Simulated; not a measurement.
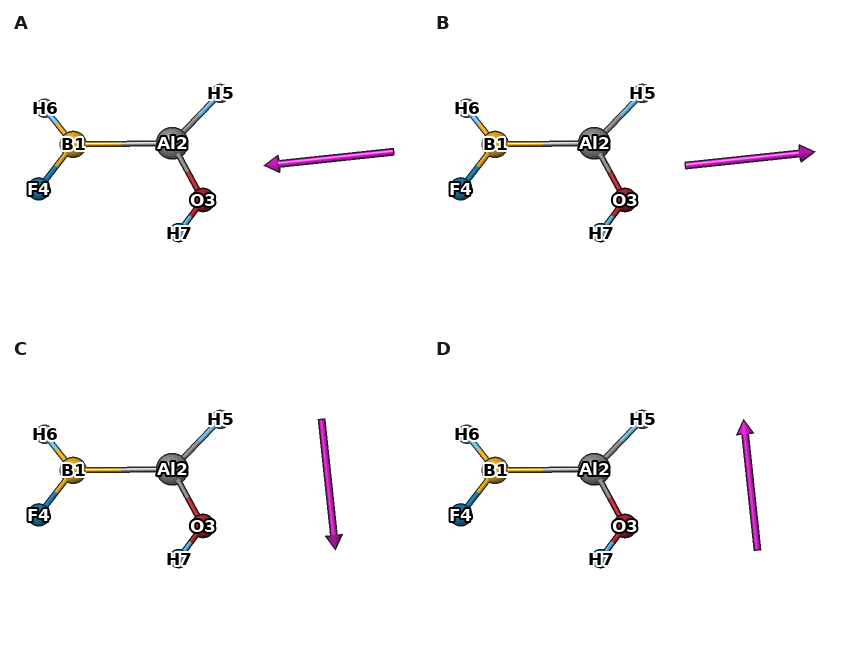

The same molecule four times, each with an arrow. The computed structure is the end point of a PBE0-D4/def2-TZVP optimisation. No frequency run is at hand to confirm it as a minimum. Properties computed with RKS PBE0-D4/def2-TZVP.

Which arrow points along the dipole moment, from the negative to the positive end?

A. The dipole moment is 1.05 D; it points from the side of H5 to the side of F4, H6 (the outermost atoms at the two ends).

A run of the PBE0-D4/def2-TZVP calculation behind this (7 atoms in its input) needed 3.1 min of wall time on 2 threads of Arm Neoverse V2. The host was shared, and the program was a development build.
